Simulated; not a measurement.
# Nudged elastic band, with input and output: SiH5ClO2 (part 2 of 2)

Continued. System: SiH5ClO2. Method: RKS PBE0/6-31G*. It belongs to a series of runs on one base structure; here: band between the two ends.

Geometry of the input (Å):
```
Si 0.2876  -0.1349  -0.1120
H  0.5017  -0.1857  1.3515
O  1.7304  0.0542  -0.8997
H  2.4374  -0.5561  -0.6593
H  -0.5492  0.9522  -0.6443
Cl -0.5234  -1.9823  -0.6584
O  -2.1914  -0.0662  1.2490
H  -2.8095  -0.1424  0.5095
H  -2.1745  -0.9579  1.6226
```

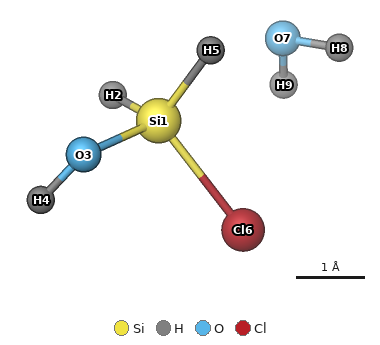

*The structure as given in the input (ball-and-stick view, seen at a tilt; atoms are numbered from 1 in the order of the input).*

## Log, continued
```
NEB iter  42: max|band force component| = 3.083e-2 eV/Å  barrier→ = 1.4289 eV  barrier← = 2.2384 eV  CI = image 3  Δτ_max = 0.0065 Å  (145 SCF iters)
the calculation of the forces begins
reference -24565.72456429 eV, -902.7737264913 hartree; 26, 26 occupied and 52, 52 virtual orbitals, 807 factors
807 factors; integrals over basis functions are off by at most 5.3e-4 eV
mean field evaluation 2112: about -24563.4866 eV, gradient 6.8e-3 eV
mean field -24563.48657251 eV, -902.6914818107 hartree, gradient 9.2e-6 eV, S^2 0.000000; 1 other end points of the search recorded, 0 dependent functions left out
the calculation of the forces begins
reference -24563.48659611 eV, -902.6914826780 hartree; 26, 26 occupied and 52, 52 virtual orbitals, 807 factors
NEB iter  43: max|band force component| = 2.760e-2 eV/Å  barrier→ = 1.4289 eV  barrier← = 2.2384 eV  CI = image 3  Δτ_max = 0.0000 Å  (325 SCF iters)
```

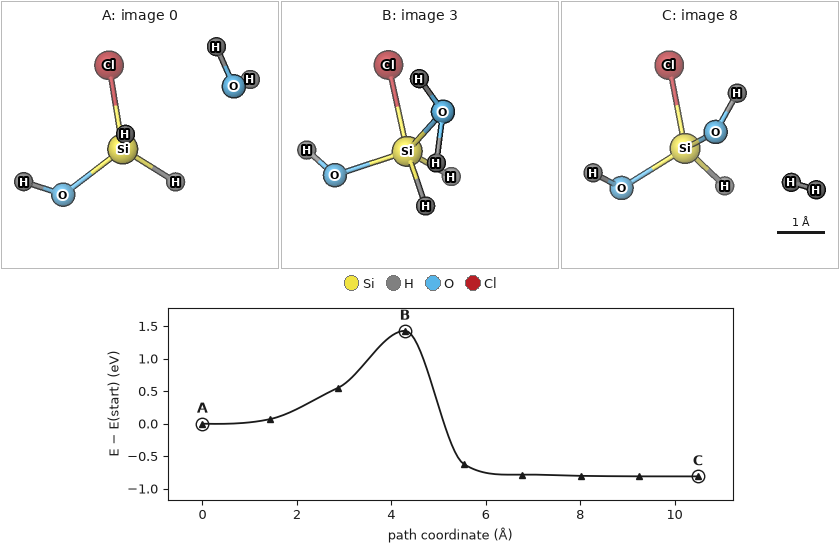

*Images of the last band (counted from 0; ball-and-stick, seen at a tilt) above the energy along the path; the line is a cubic interpolation that uses the forces.*

The highest image is number 3, 1.429 eV above the start and 2.238 eV above the end (the climbing image); the end lies 0.810 eV below the start. The path is 10.49 Å long. The band converged in 43 iterations.

```
Total energy: -24563.48659611 eV, -902.6914826780 hartree
Atom 0 at    -0.235168     0.048543    -0.098269 Å, force    -0.000084     0.000089     0.000011 eV/Å
Atom 1 at    -0.110517     0.654019     1.482873 Å, force    -0.000209    -0.000036     0.000057 eV/Å
Atom 2 at     1.235758    -0.661945     0.160892 Å, force     0.000104    -0.000126    -0.000057 eV/Å
Atom 3 at     1.503604    -1.216933    -0.585864 Å, force    -0.000024     0.000061     0.000085 eV/Å
Atom 4 at    -0.410250     1.397134    -0.667545 Å, force     0.000009    -0.000013    -0.000027 eV/Å
Atom 5 at    -0.803973    -1.086058    -1.837115 Å, force    -0.000071    -0.000040    -0.000067 eV/Å
Atom 6 at    -1.677426    -0.574646     0.840504 Å, force     0.000305    -0.000068     0.000025 eV/Å
Atom 7 at    -1.811373    -1.538275     0.860394 Å, force    -0.000152    -0.000026    -0.000097 eV/Å
Atom 8 at    -0.981455    -0.040939     1.603028 Å, force     0.000121     0.000159     0.000073 eV/Å
Dipole moment:    -0.110985    -0.259089     0.384141 e Å
this run last wrote the band of iteration 43 to [file]
```

## The last band as extended XYZ (Å, eV, eV/Å)
```
9
Properties=species:S:1:pos:R:3:forces:R:3 image=0 energy=-24564.91545
Si    0.2876   -0.1349   -0.1120    0.0006   0.0016   0.0010
H     0.5017   -0.1857    1.3515   -0.0015  -0.0008  -0.0018
O     1.7304    0.0542   -0.8997    0.0004  -0.0010   0.0006
H     2.4374   -0.5561   -0.6593   -0.0019   0.0013  -0.0007
H    -0.5492    0.9522   -0.6443    0.0019   0.0004  -0.0011
Cl   -0.5234   -1.9823   -0.6584    0.0003  -0.0007   0.0011
O    -2.1914   -0.0662    1.2490   -0.0125  -0.0219  -0.0067
H    -2.8095   -0.1424    0.5095    0.0136   0.0025   0.0152
H    -2.1745   -0.9579    1.6226   -0.0009   0.0186  -0.0076
9
Properties=species:S:1:pos:R:3:forces:R:3 image=1 energy=-24564.84479
Si    0.2442   -0.0219   -0.1432    0.0256  -0.0140  -0.0144
H     0.2525   -0.2005    1.3271    0.0260  -0.0978  -0.0111
O     1.8013    0.0090   -0.6982    0.0244   0.0662  -0.0923
H     2.2637   -0.8370   -0.6865    0.0623   0.0216   0.0219
H    -0.3833    1.2174   -0.6305   -0.0125  -0.0145   0.0257
Cl   -0.6365   -1.6936   -1.0425    0.0120  -0.0433   0.0522
O    -2.2936   -0.1473    1.0281   -0.0445   0.0389   0.0132
H    -2.4959   -1.0192    0.6612   -0.0466   0.0452  -0.0115
H    -2.0432   -0.3260    1.9434   -0.0466  -0.0023   0.0163
9
Properties=species:S:1:pos:R:3:forces:R:3 image=2 energy=-24564.36765
Si    0.0616    0.0922   -0.0505    0.0826   0.0085   0.0248
H     0.0984    0.4391    1.3995    0.0663  -0.0624  -0.0225
O     1.6368   -0.4366   -0.1066    0.1026   0.0540  -0.0895
H     1.8397   -0.9909   -0.8698    0.0800   0.0603  -0.0801
H    -0.3067    1.3206   -0.7950    0.0196  -0.0246  -0.0257
Cl   -0.7475   -1.3930   -1.3795    0.0029  -0.0668   0.1196
O    -1.9822   -0.3931    0.9363   -0.0690   0.0491   0.0321
H    -2.1837   -1.3256    0.7629   -0.0994   0.0619  -0.0262
H    -1.7072   -0.3317    1.8616   -0.1857  -0.0800   0.0675
9
Properties=species:S:1:pos:R:3:forces:R:3 image=3 energy=-24563.48657
Si   -0.2352    0.0485   -0.0983   -0.0001   0.0001   0.0000
H    -0.1105    0.6540    1.4829   -0.0002   0.0000   0.0001
O     1.2358   -0.6619    0.1609    0.0001  -0.0001  -0.0001
H     1.5036   -1.2169   -0.5859    0.0000   0.0001   0.0001
H    -0.4103    1.3971   -0.6675    0.0000   0.0000   0.0000
Cl   -0.8040   -1.0861   -1.8371   -0.0001   0.0000  -0.0001
O    -1.6774   -0.5746    0.8405    0.0003  -0.0001   0.0000
H    -1.8114   -1.5383    0.8604   -0.0002   0.0000  -0.0001
H    -0.9815   -0.0409    1.6030    0.0001   0.0002   0.0001
9
Properties=species:S:1:pos:R:3:forces:R:3 image=4 energy=-24565.53456
Si   -0.4530   -0.1836   -0.4048   -0.1016  -0.1035  -0.1410
H     0.0722    0.7348    2.1098    0.0458   0.0757   0.2470
O     0.9943   -0.8072    0.0779   -0.0934  -0.0232  -0.0147
H     1.4766   -1.2826   -0.6095    0.0166  -0.0029   0.0249
H    -0.4444    1.2853   -0.4917   -0.0538  -0.0688   0.0305
Cl   -0.8026   -0.9507   -2.2941    0.0313  -0.0063  -0.1820
O    -1.7158   -0.6125    0.5559   -0.0152  -0.0330  -0.1250
H    -1.8513   -1.5531    0.7211    0.0083  -0.0273  -0.0398
H    -0.5667    0.3505    2.0943    0.1618   0.1893   0.2000
9
Properties=species:S:1:pos:R:3:forces:R:3 image=5 energy=-24565.69680
Si   -0.4127   -0.2009   -0.6454    0.0022  -0.0050  -0.0037
H    -0.1639    0.8188    3.0673   -0.0029   0.0019   0.0111
O     1.0520   -0.7717   -0.1640   -0.0200  -0.0273   0.0153
H     1.4719   -1.4317   -0.7273    0.0142   0.0202  -0.0195
H    -0.4404    1.2670   -0.6509    0.0006  -0.0006  -0.0071
Cl   -0.7254   -0.9075   -2.5687   -0.0006  -0.0016  -0.0042
O    -1.6444   -0.6655    0.3327    0.0040   0.0004  -0.0043
H    -1.7645   -1.6107    0.4852    0.0031   0.0091   0.0066
H    -0.6634    0.4831    2.6300   -0.0006   0.0030   0.0057
9
Properties=species:S:1:pos:R:3:forces:R:3 image=6 energy=-24565.71696
Si   -0.3093   -0.1889   -0.7931   -0.0022   0.0043  -0.0042
H    -0.4833    0.5980    3.3636   -0.0064   0.0007   0.0041
O     1.2747   -0.3343   -0.4148    0.0032   0.0016  -0.0033
H     1.5652   -1.1979   -0.0966    0.0036  -0.0023  -0.0004
H    -0.5622    1.2484   -0.9791    0.0000   0.0002  -0.0024
Cl   -0.7762   -1.1338   -2.5759   -0.0036  -0.0047   0.0022
O    -1.2205   -0.8978    0.3808    0.0070  -0.0019   0.0069
H    -2.0282   -1.3433    0.0999   -0.0035   0.0052  -0.0060
H    -0.7510    0.2305    2.7743    0.0019  -0.0030   0.0030
9
Properties=species:S:1:pos:R:3:forces:R:3 image=7 energy=-24565.72454
Si   -0.2124   -0.1677   -0.9561    0.0008  -0.0004   0.0001
H    -1.0206    0.1760    3.6778   -0.0015  -0.0009   0.0010
O     1.3797   -0.1371   -0.5853    0.0001  -0.0001  -0.0012
H     1.7145   -0.8687   -0.0521    0.0006   0.0005  -0.0008
H    -0.5280    1.1460   -1.5383    0.0002  -0.0002  -0.0011
Cl   -0.6559   -1.6014   -2.3830   -0.0006  -0.0005   0.0001
O    -1.0811   -0.5466    0.3907    0.0004   0.0011   0.0002
H    -1.8800   -1.0712    0.2614    0.0006   0.0010   0.0011
H    -1.0070    0.0515    2.9439   -0.0005  -0.0003   0.0006
9
Properties=species:S:1:pos:R:3:forces:R:3 image=8 energy=-24565.72496
Si   -0.1007   -0.1884   -0.8812   -0.0161   0.0016   0.0117
H    -1.7119    0.3846    3.5547    0.0090  -0.0055  -0.0165
O     1.5326   -0.2027   -0.8129    0.0108  -0.0073   0.0025
H     1.9473   -1.0010   -0.4626   -0.0101   0.0085  -0.0026
H    -0.4892    1.1898   -1.2206    0.0040  -0.0058   0.0026
Cl   -0.8325   -1.4221   -2.3749    0.0016  -0.0019   0.0032
O    -0.7142   -0.7427    0.5440    0.0114   0.0067  -0.0145
H    -1.5416   -1.2362    0.4988   -0.0021  -0.0013  -0.0031
H    -1.3806    0.1996    2.9136   -0.0085   0.0050   0.0167
```

## Results in brief

| quantity | value |
| --- | --- |
| outcome | converged |
| highest image above the start | 1.429 eV |
| highest image above the end | 2.238 eV |
| wall time | 17 min |
| peak memory | 0.17 GiB |

Whether the highest image is a saddle point, and of what order, was not checked.

Hardware used: one thread of Arm Neoverse V1. The host was shared with other jobs. The program was a development build.
